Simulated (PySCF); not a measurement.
# NMR shielding calculation of C$_{2}$H$_{5}$N$_{3}$Si

System: C$_{2}$H$_{5}$N$_{3}$Si.
Method: GIAO PBE0/6-31G NMR shielding, non-relativistic, gas phase (PySCF 2.14.0).

The geometry comes from this level: PBE0-D3(BJ)/def2-SVP. Figures and captions count atoms from 1; the log counts them from 0 in places.

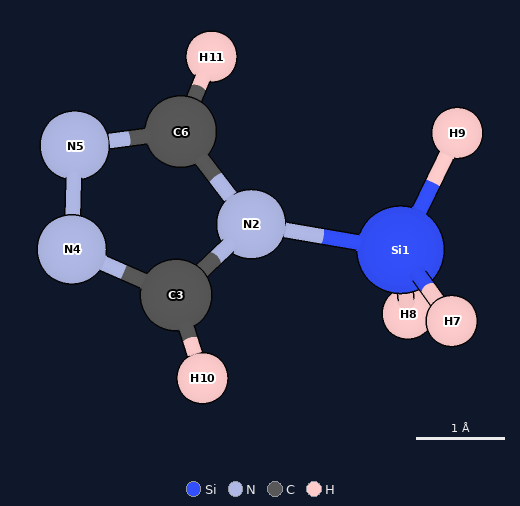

Figure 1. The input geometry (ball-and-stick view, seen at a tilt; atoms are numbered from 1 in the order of the input).

**Input file**
```
{"job": {"kind": "nmr", "xc": "PBE0", "basis": "6-31G", "pop": true}, "charge": 0, "multiplicity": 1}
Si    -1.612151     0.250037     0.167506
N      0.143818    -0.014354     0.008084
C      1.088726     0.810727    -0.553007
N      2.266445     0.256209    -0.541429
N      2.134010    -0.971703     0.032904
C      0.880599    -1.122584     0.350989
H     -1.810216     1.714772     0.327422
H     -2.316277    -0.244766    -1.046825
H     -2.050679    -0.504129     1.371367
H      0.861411     1.802535    -0.943215
H      0.452004    -2.000229     0.834516
```

The first line tells a small driver script what to run in PySCF; the rest is the geometry in Å.

Hardware: 1 CPU thread, shared host.

Launched with:
```bash
OMP_NUM_THREADS=1 python <driver script> task.json out
```

**The program's output**
```
coarse grid: 10088 points
cycle   1  E = -532.4089058772  dE =  1.100e+00  |g| = 3.480e-01  |ddm| = 3.525e+00
cycle   2  E = -532.3271201012  dE =  8.179e-02  |g| = 7.047e-01  |ddm| = 1.547e+00
cycle   3  E = -532.4492550489  dE = -1.221e-01  |g| = 6.244e-02  |ddm| = 8.672e-01
cycle   4  E = -532.4497665542  dE = -5.115e-04  |g| = 4.462e-02  |ddm| = 9.184e-02
cycle   5  E = -532.4501860796  dE = -4.195e-04  |g| = 7.117e-03  |ddm| = 4.297e-02
cycle   6  E = -532.4501998495  dE = -1.377e-05  |g| = 1.230e-03  |ddm| = 1.020e-02
cycle   7  E = -532.4502003350  dE = -4.855e-07  |g| = 3.548e-04  |ddm| = 2.100e-03
final grid: 94184 points
cycle   8  E = -532.3921574233  dE = -1.640e-05  |g| = 5.243e-03  |ddm| = 1.728e-02
cycle   9  E = -532.3921564818  dE =  9.414e-07  |g| = 5.811e-03  |ddm| = 1.237e-02
cycle  10  E = -532.3921645753  dE = -8.093e-06  |g| = 1.205e-03  |ddm| = 6.639e-03
cycle  11  E = -532.3921649152  dE = -3.399e-07  |g| = 2.934e-04  |ddm| = 1.375e-03
cycle  12  E = -532.3921649329  dE = -1.763e-08  |g| = 9.198e-05  |ddm| = 3.327e-04
cycle  13  E = -532.3921649347  dE = -1.870e-09  |g| = 1.318e-05  |ddm| = 1.015e-04
cycle  14  E = -532.3921649348  dE = -5.946e-11  |g| = 2.450e-06  |ddm| = 2.407e-05
```

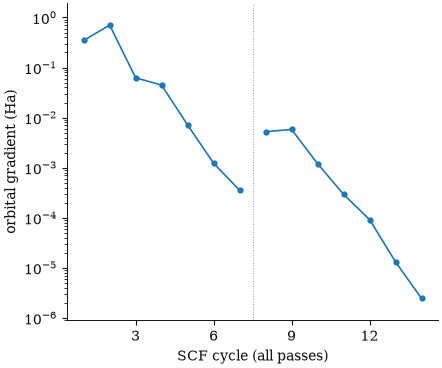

Figure 2. Convergence of the self-consistent field: orbital gradient against the SCF cycle. The dotted line marks the change from a coarse to the final integration grid. The first 7 cycles use a coarse grid, the final grid takes over at cycle 8, and the field converges after 14 cycles in all.

```
converged SCF energy = -532.3921649348

GIAO shielding tensors (ppm)
atom      isotropic    diamagn.    paramagn.     s11        s22        s33       span
  0 Si     466.313     880.499    -414.186    436.491    442.977    519.471     82.979
  1 N      112.689     337.835    -225.146     18.507    113.232    206.328    187.822
  2 C       60.688     254.089    -193.402    -27.994     83.722    126.335    154.329
  3 N      -81.468     327.481    -408.949   -330.717    -98.674    184.987    515.704
  4 N      -81.807     327.496    -409.303   -331.552    -98.613    184.744    516.296
  5 C       60.727     254.099    -193.372    -28.016     83.761    126.437    154.453
  6 H       27.240      28.861      -1.621     22.828     26.375     32.517      9.689
  7 H       27.330      28.567      -1.236     23.379     25.264     33.349      9.970
  8 H       27.240      28.857      -1.617     22.833     26.367     32.521      9.688
  9 H       24.745      28.899      -4.155     22.335     24.592     27.308      4.973
 10 H       24.740      28.887      -4.146     22.336     24.578     27.307      4.971
```

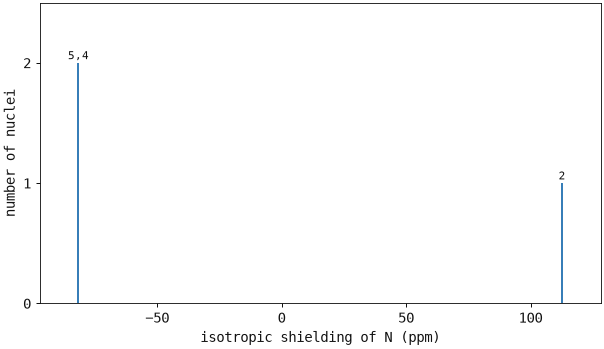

Figure 3. Isotropic shieldings of the nitrogen nuclei in this fixed geometry, labelled by atom number; shielding grows to the right, so chemical shift grows to the left. The least shielded is N5 (−81.8 ppm), the most shielded N2 (112.7 ppm).

**Results in brief**

- outcome: converged
- total energy: −532.392165 hartree
- HOMO: −7.06 eV
- LUMO: −0.10 eV
- dipole moment: 6.40 D
- isotropic shielding, Si: 466.3 ppm
- isotropic shielding, N: −81.8 to 112.7 ppm
- isotropic shielding, C: 60.7 ppm
- isotropic shielding, H: 24.7 to 27.3 ppm
- wall time: 6.6 s
- peak memory: 0.54 GiB

Hardware used: one thread of Arm Neoverse V1. The machine was shared with other jobs.
